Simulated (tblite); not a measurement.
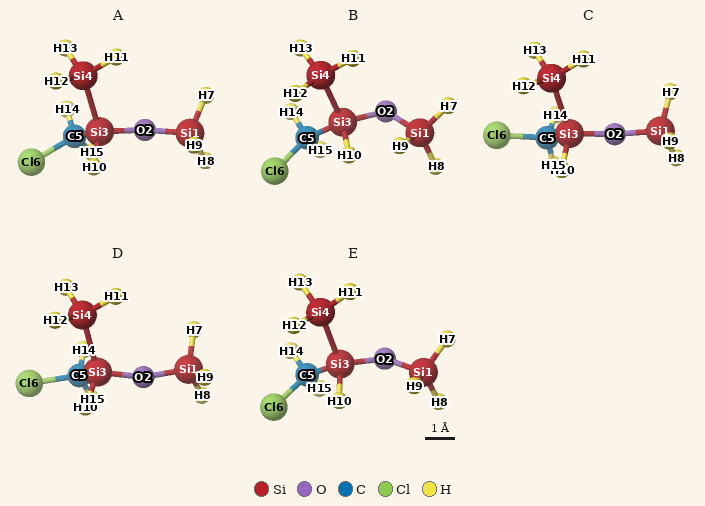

5 geometries from one relaxation of CH$_{9}$ClOSi$_{3}$, in shuffled order. A ball-and-stick model, seen from a free direction.

The calculation used tblite 0.8.0, GFN2-xTB geometry optimisation, gas phase. 

Order the frames from highest to lowest energy.

B, E, A, D, C. They are steps 0, 13, 32, 65, 113, at +28.2 kcal/mol, +6.67 kcal/mol, +1.25 kcal/mol, +0.40 kcal/mol relative to the last. The largest move after the best rigid fit is that of Cl6, 1.47 Å. Largest moves by element: Cl 1.47 Å, H 1.25 Å, O 1.14 Å, Si 0.64 Å, C 0.19 Å. Some distances before and after: Si1–Si3 2.766 → 3.209 Å, Si1–O2 1.739 → 1.621 Å, O2–Si3 1.710 → 1.626 Å, Si3–C5 1.858 → 1.918 Å. Among the angles between lasting bonds that change: Si1–O2–Si3 106.7° → 162.5°, Si4–Si3–H10 105.6° → 117.8°, O2–Si3–C5 113.5° → 103.5°. Groups turn about O2–Si3 by about 55°, Si1–O2 by about 45°, Si3–C5 by about 35°. Over 113 geometry steps the energy falls by 28.2 kcal/mol.

The GFN2-xTB geometry optimisation behind this (15 atoms in its input) took 1.7 s (wall time) on one thread of Arm Neoverse N1, with a peak memory of 0.18 GiB. The host was shared with other jobs.
